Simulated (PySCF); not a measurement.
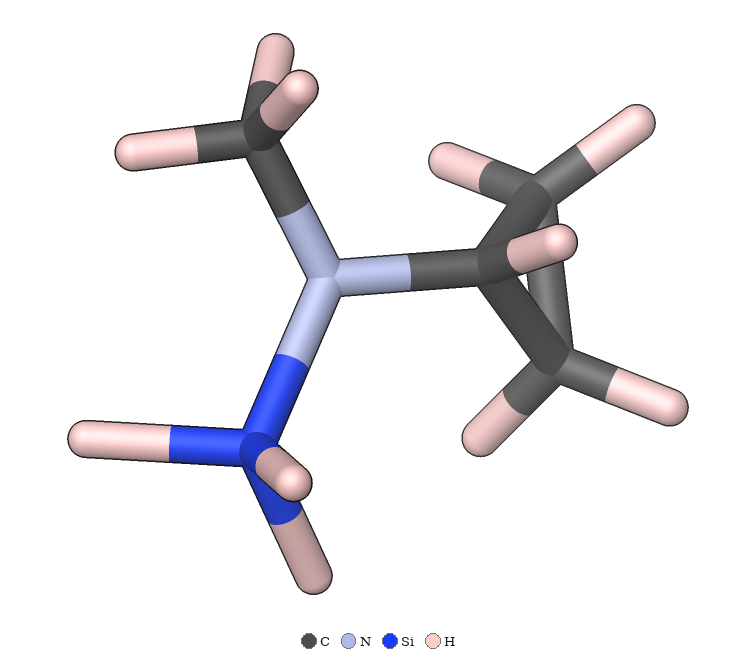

Rendered structure (stick style).

**Give the formula.**

C₄H₁₁NSi, 17 atoms: 4 carbon, 11 hydrogen, 1 nitrogen and 1 silicon.

**Describe its rings.**

Independent rings (smallest set): 1 of 3 members.

**Count the bonded pairs by element.**

8 C–H, 3 C–C, 3 Si–H, 2 C–N, 1 N–Si.

More results for the same structure follow; atom numbers are the same in all pictures, views and colours differ. The computed structure is the end point of a PBE0-D3(BJ)/def2-SVP optimisation. No frequency run is at hand to confirm it as a minimum.

Symmetry

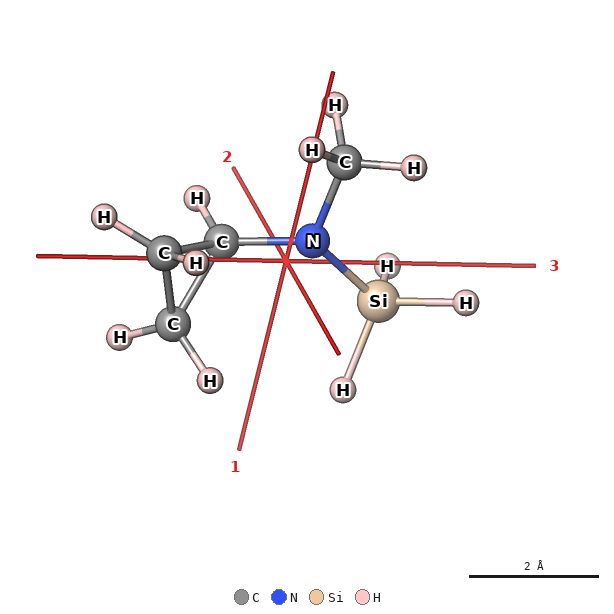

The three principal axes of inertia are drawn and numbered. Depth is shown by fading: the farther an atom, the more it takes the colour of the background. No frequency run is at hand to confirm it as a minimum. Masses are those of the most abundant isotopes; constants are for the rigid equilibrium geometry.

**Which line is the a axis (least moment of inertia), which b and which c?**

a is line 3, b is line 1, c is line 2; the moments are 114, 237, 323 u Å².

**Classify the rotor and give the rotational constants (GHz).**

An asymmetric top (C1): A = 4.44, B = 2.13, C = 1.57 GHz. Ray's parameter κ is −0.61, nearer the prolate limit.

Ring current

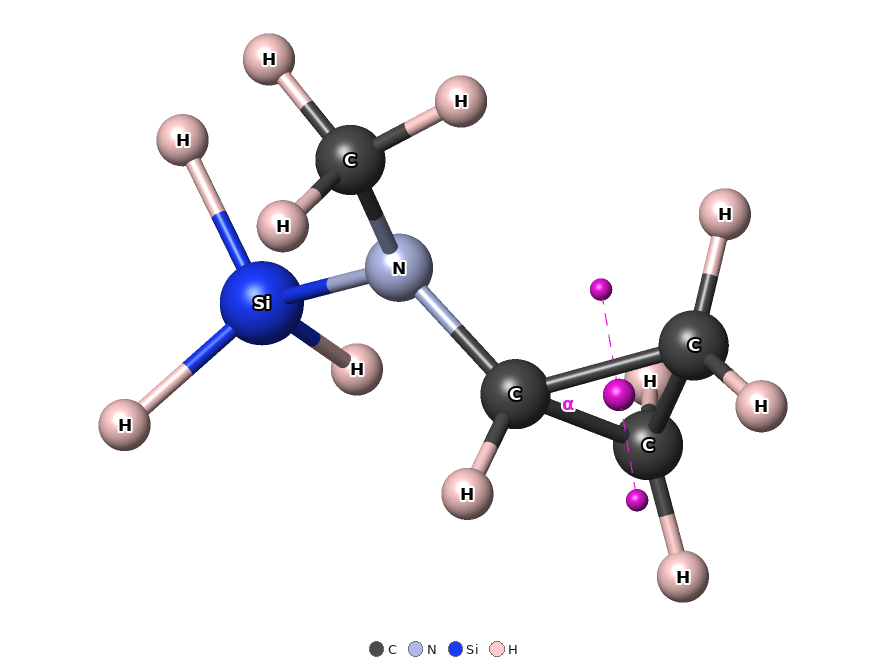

The small points mark where nucleus-independent chemical shifts (NICS) were computed: at the centre of each lettered ring and 1 Å above and below it. No frequency run is at hand to confirm it as a minimum. Method: GIAO PBE0/pcSseg-1 NMR shielding, non-relativistic, IEF-PCM dichloromethane (PySCF 2.14.0).

Give NICS(0), NICS(1) and the out-of-plane component NICS(1)zz for each ring (means of the two sides).

| ring | members | NICS(0) | NICS(1) | NICS(1)zz |
| --- | --- | --- | --- | --- |
| α | C3 | −42.7 | −8.8 | −21.2 |

Values in ppm.

Electronic properties

No frequency run is at hand to confirm it as a minimum. Level of theory: CAM-B3LYP/def2-SVPD in dimethylsulfoxide (IEF-PCM) (PySCF 2.14.0). Excitations: vertical, linear response.

**Give the HOMO–LUMO gap at this level.**

9.14 eV.

**Estimate the brightest of the 6 lowest singlets.**

7.04 eV.

**What is the dipole moment?**

1.11 D.

**Give the mean static polarisability at this level.**

111.2 bohr³.

NMR shielding

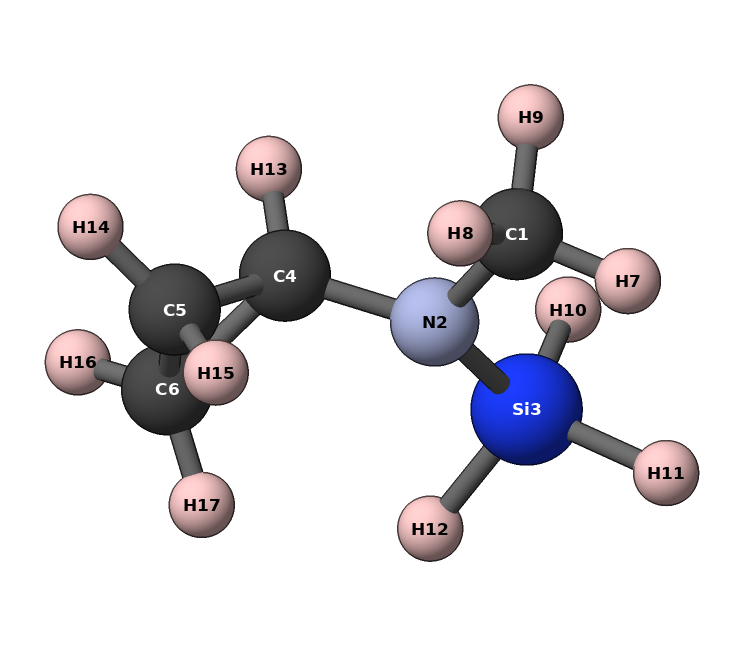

No frequency run is at hand to confirm it as a minimum. Level of theory: GIAO PBE0/pcSseg-1 NMR shielding, non-relativistic, IEF-PCM dichloromethane (PySCF 2.14.0). Principal shieldings σ11 ≤ σ22 ≤ σ33, span Ω = σ33 − σ11, skew κ = 3(σiso − σ22)/Ω.

Give the shielding tensors of the N atoms.

```tsv
atom	σ11	σ22	σ33	σiso	Ω	κ
N2	205.1	223.4	280.0	236.2	74.9	0.51
```

Shieldings and span in ppm.

Wall time of the runs with 17 atoms in the input: PBE0/pcSseg-1 NMR shielding, 18 s; TDDFT CAM-B3LYP/def2-SVPD, 34 s; PBE0-D3(BJ)/def2-SVP geometry optimisation, 52 s. They ran on one thread (processor not recorded). Each time covers all that its run computed.
